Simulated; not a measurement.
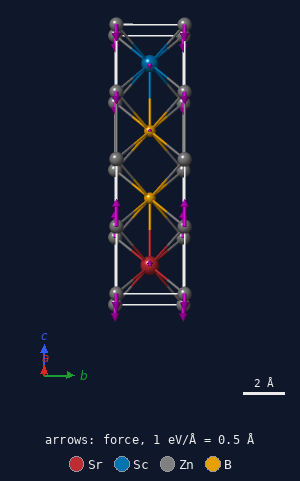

Starting geometry of crystalline SrScZn4B2 (a generated structure, set up in P4mm) (coarse preliminary run) with the computed forces as purple arrows. The picture is a ball-and-stick view of the cell of the calculation, seen from a free direction.

Theory: DFT PBE, scalar-relativistic, plane waves, PAW.

Input
```yaml
crystal:
  lattice:
    - [3.33535251, 0.0, 0.0]
    - [0.0, 3.33535251, 0.0]
    - [0.0, 0.0, 13.34141002]
  atoms:
    - { symbol: Sr, position: [0.5, 0.5, 0.125] }
    - { symbol: Sc, position: [0.5, 0.5, 0.875] }
    - { symbol: Zn, position: [0.0, 0.0, 0.0] }
    - { symbol: Zn, position: [0.0, 0.0, 0.25] }
    - { symbol: Zn, position: [0.0, 0.0, 0.5] }
    - { symbol: Zn, position: [0.0, 0.0, 0.75] }
    - { symbol: B, position: [0.5, 0.5, 0.375] }
    - { symbol: B, position: [0.5, 0.5, 0.625] }
basis:
  ecutwfc: 420
kpoints:
  mp_grid: { grid: [6, 6, 2] }
hamiltonian:
  xc: pbe
scf:
  occupations: { method: gaussian, width: 0.1 }
  lower_state_search: "off"
output:
  forces: true
  stress: true
  eigenvalues: true
relax:
  adjacent_minimum: "off"
  f_tol: 0.04
  max_steps: 70
  cell: { stress_tol: 0.4 }
```

Launched with:
```bash
dft run input.yaml --threads 1 --pin off --max-ram 2560MiB --backend cpu --events-out ev --progress --plain --runs-dir out
```

Is this structure relaxed? If not, where do the atoms go?

Answer. It isn't relaxed: the largest force vector, on Zn4, is 2.75 eV/Å. The final displacements follow the starting forces only in part (cosine between the two patterns 0.46). The energy falls by 4.519 eV per cell of the calculation in 22 accepted moves (23 points after the start). Largest force component: 2.7 eV/Å at the start, 0.013 eV/Å at the end. The pressure goes from −0.71 to 0.06 GPa. The SCF was repeated once at an unchanged geometry on a basis and grid sized afresh for the cell, which shifted the energy by 1.6 meV per cell of the calculation at most. The largest move relative to the cell is that of B7, 2.00 Å along +c. By element the largest moves are B 2.00 Å, Zn 0.90 Å, Sc 0.76 Å, Sr 0.16 Å. Cell: a = b 3.335 → 3.246 Å (−2.7 %), c 13.341 → 13.614 Å (+2.0 %). Volume −3.4 %. Near-neighbour distances that change, for instance: Sr1–B7 3.335 → 5.565 Å, B7–B8 3.335 → 1.649 Å, Zn4–B7 2.889 → 3.889 Å, Sc2–B8 3.335 → 2.397 Å. New near contacts form: B7–B8 (3.34 → 1.65 Å), Zn4–Zn5 (3.34 → 2.62 Å). Near contacts open: Sr1–B7 (3.34 → 5.56 Å). Bond angles that change, for instance: Sr1–Zn4–Sr1 109.5° → 86.8°, Sr1–Zn4–Sr1 70.5° → 58.2°, Sc2–Zn6–Sc2 109.5° → 102.5°. The space group stays P4mm (No. 99).

Run time: the PBE cell relaxation behind this (8 atoms in its input) took 5.9 min on one thread of Arm Neoverse V2, with a peak memory of 0.44 GiB. The host was shared, and the program was a development build.
